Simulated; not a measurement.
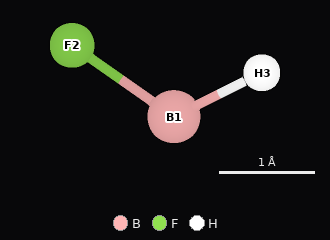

The structure as given in the input (ball-and-stick view, seen at a tilt; atoms are numbered from 1 in the order of the input).

**Geometry relaxation, with input and output: BHF**

System: BHF, multiplicity 2.
Method: r2SCAN/def2-SVP, UKS.

Figures and captions count atoms from 1; the log counts them from 0 in places.

## Input file
```yaml
crystal:
  periodic: [false, false, false]
  atoms:
    - symbol: B
      position_ang: [-0.027300, -0.004000, -0.030800]
    - symbol: F
      position_ang: [1.061200, -0.296700, 0.649900]
    - symbol: H
      position_ang: [-1.012500, -0.649100, 0.186200]
basis:
  gaussian:
    orbitals: def2-SVP
magnetization:
  spin_polarized: true
  initial_magnetization: 1
hamiltonian:
  xc: r2scan
relax: {}
```

Machine: 1 thread of Arm Neoverse V1, 112 GiB of memory available, shared host.

Launch command:
```bash
dft run molecule.yaml --threads 1 --pin off --max-ram 3480MiB --events-out events.jsonl --progress --plain --runs-dir runs
```

## What the program printed
```
The last accepted step is kept in runs//last_step.txt (removed where the run ends without a failure and the disk answers)
Functional definition: r2SCAN
  name "r2SCAN"
  parameter k0 = 0.174
  parameter k1 = 0.065
  parameter a1 = 4.9479
  exchange = r2scan_x(k0 = k0, k1 = k1, a1 = a1)
  correlation = r2scan_c
360 factors; their error is unknown
mean field evaluation 1: about -3403.2416 eV, gradient 1.4e1 eV
mean field evaluation 2: about -3402.5082 eV, gradient 2.2e1 eV
mean field evaluation 4: about -3403.9319 eV, gradient 3.1e-1 eV
mean field evaluation 8: about -3403.9188 eV, gradient 4.9e-3 eV
mean field -3403.91883835 eV, -125.0917100502 hartree, gradient 3.3e-5 eV, S^2 0.752161; 0 other end points of the search recorded, 0 dependent functions left out
the calculation of the forces begins
reference -3403.91884680 eV, -125.0917103609 hartree; 8, 7 occupied and 25, 26 virtual orbitals, 360 factors
relax step   1: F+E_penalty+E_count = -3403.91883835 eV  Δ(F+E_penalty+E_count) = +0.000e0 eV  max|allowed force component| = 7.239e-1 eV/Å  Δτ_max = 0.0000 Å  (27 SCF iters, accepted)
these checks for a lower state are left out or cut short: starts, cluster_reference, orbital_swaps, neighbouring_geometries, increment
360 factors; their error is unknown
mean field evaluation 16: about -3403.9459 eV, gradient 4.6e-3 eV
mean field -3403.93200029 eV, -125.0921937427 hartree, gradient 9.1e-6 eV, S^2 0.752155; 0 other end points of the search recorded, 0 dependent functions left out
the calculation of the forces begins
reference -3403.93200878 eV, -125.0921940545 hartree; 8, 7 occupied and 25, 26 virtual orbitals, 360 factors
relax step   2: F+E_penalty+E_count = -3403.93200029 eV  Δ(F+E_penalty+E_count) = -1.316e-2 eV  max|allowed force component| = 3.038e-1 eV/Å  Δτ_max = 0.0225 Å  (30 SCF iters, accepted)
these checks for a lower state are left out or cut short: starts, cluster_reference, orbital_swaps, neighbouring_geometries, increment
360 factors; their error is unknown
mean field -3403.93342262 eV, -125.0922460124 hartree, gradient 1.0e-5 eV, S^2 0.752154; 0 other end points of the search recorded, 0 dependent functions left out
the calculation of the forces begins
reference -3403.93343113 eV, -125.0922463250 hartree; 8, 7 occupied and 25, 26 virtual orbitals, 360 factors
relax step   3: F+E_penalty+E_count = -3403.93342262 eV  Δ(F+E_penalty+E_count) = -1.422e-3 eV  max|allowed force component| = 1.686e-2 eV/Å  Δτ_max = 0.0065 Å  (31 SCF iters, accepted)
these checks for a lower state are left out or cut short: starts, cluster_reference, orbital_swaps, neighbouring_geometries, increment
360 factors; their error is unknown
mean field evaluation 32: about -3403.9334 eV, gradient 2.4e-2 eV
mean field -3403.93342730 eV, -125.0922461843 hartree, gradient 2.9e-5 eV, S^2 0.752155; 0 other end points of the search recorded, 0 dependent functions left out
the calculation of the forces begins
reference -3403.93343580 eV, -125.0922464968 hartree; 8, 7 occupied and 25, 26 virtual orbitals, 360 factors
relax step   4: F+E_penalty+E_count = -3403.93342730 eV  Δ(F+E_penalty+E_count) = -4.677e-6 eV  max|allowed force component| = 9.793e-4 eV/Å  Δτ_max = 0.0003 Å  (21 SCF iters, accepted)
```

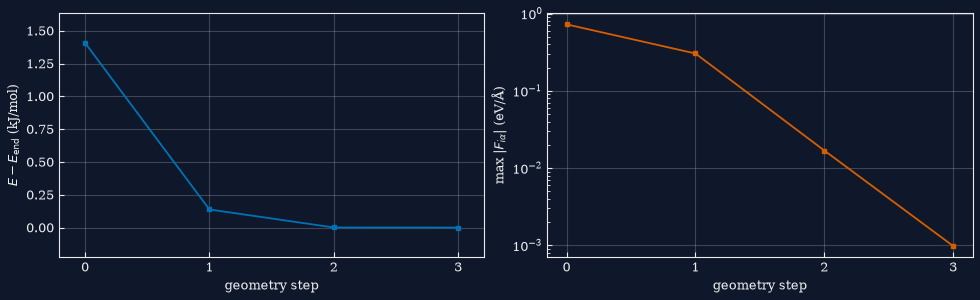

Progress of the relaxation, step by step (the first geometry is step 0 here and step 1 in the log).

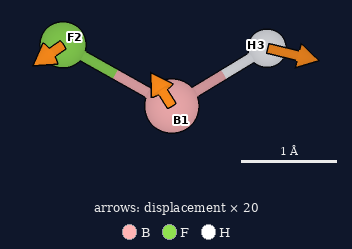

The starting structure with the displacements as orange arrows, magnified 20 times (ball-and-stick view, seen at a tilt). The two geometries are laid on each other by the best rigid fit. The largest move after the best rigid fit is that of H3, 0.029 Å. By element the largest moves are H 0.029 Å, B 0.022 Å, F 0.021 Å. Among the contacts that change: B1–H3 1.197 → 1.218 Å, B1–F2 1.317 → 1.306 Å. Among the angles that change: F2–B1–H3 117.8° → 121.1°. Over 3 geometry steps the energy falls by 1.41 kJ/mol. The largest force component goes from 0.72 to 0.00098 eV/Å. (Atoms are counted from 1 in the order of the input.)

```
360 factors; their error is unknown
mean field -3403.93342730 eV, -125.0922461843 hartree, gradient 2.9e-5 eV, S^2 0.752155; 1 other end points of the search recorded, 0 dependent functions left out
the calculation of the forces begins
reference -3403.93343580 eV, -125.0922464968 hartree; 8, 7 occupied and 25, 26 virtual orbitals, 360 factors
Total energy: -3403.93343580 eV, -125.0922464968 hartree
Atom 0 at    -0.016767    -0.016012    -0.015809 Å, force     0.000802     0.000097     0.000215 eV/Å
Atom 1 at     1.077479    -0.284790     0.645170 Å, force    -0.000979     0.000024    -0.000393 eV/Å
Atom 2 at    -1.039311    -0.648997     0.175940 Å, force     0.000178    -0.000121     0.000178 eV/Å
Dipole moment:    -0.069404    -0.052776     0.021998 e Å
```

## Trajectory as extended XYZ (Å, eV, eV/Å), 4 frames, from step=1 to step=4
```
3
Properties=species:S:1:pos:R:3:forces:R:3 step=1 energy=-3403.91884
B    -0.0273   -0.0040   -0.0308    0.7239  -0.0817   0.3493
F     1.0612   -0.2967    0.6499   -0.2022   0.2297  -0.2869
H    -1.0125   -0.6491    0.1862   -0.5218  -0.1480  -0.0624
3
Properties=species:S:1:pos:R:3:forces:R:3 step=2 energy=-3403.93200
B    -0.0205   -0.0130   -0.0200    0.3038  -0.0462   0.1575
F     1.0755   -0.2877    0.6471   -0.1793   0.0831  -0.1440
H    -1.0336   -0.6490    0.1782   -0.1244  -0.0369  -0.0134
3
Properties=species:S:1:pos:R:3:forces:R:3 step=3 energy=-3403.93342
B    -0.0166   -0.0161   -0.0157   -0.0149   0.0060  -0.0112
F     1.0772   -0.2848    0.6450    0.0169  -0.0045   0.0105
H    -1.0392   -0.6489    0.1759   -0.0020  -0.0016   0.0007
3
Properties=species:S:1:pos:R:3:forces:R:3 step=4 energy=-3403.93343
B    -0.0168   -0.0160   -0.0158    0.0008   0.0001   0.0002
F     1.0775   -0.2848    0.6452   -0.0010   0.0000  -0.0004
H    -1.0393   -0.6490    0.1759    0.0002  -0.0001   0.0002
```

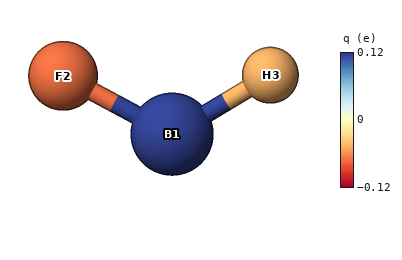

Mulliken charges, as the colour of each atom (ball-and-stick view, seen on its broad side; atoms are numbered from 1 in the order of the input). By element: B +0.11, F −0.07 and H −0.04 e.

## Key numbers

```csv
quantity,value
outcome,converged
total energy,−125.092246 hartree
basis functions,33
largest force,0.001 eV/Å
⟨S²⟩,0.752
SCF solution under orbital rotations,stable
dipole moment,0.43 D
wall time,6 s
peak memory,0.11 GiB
```
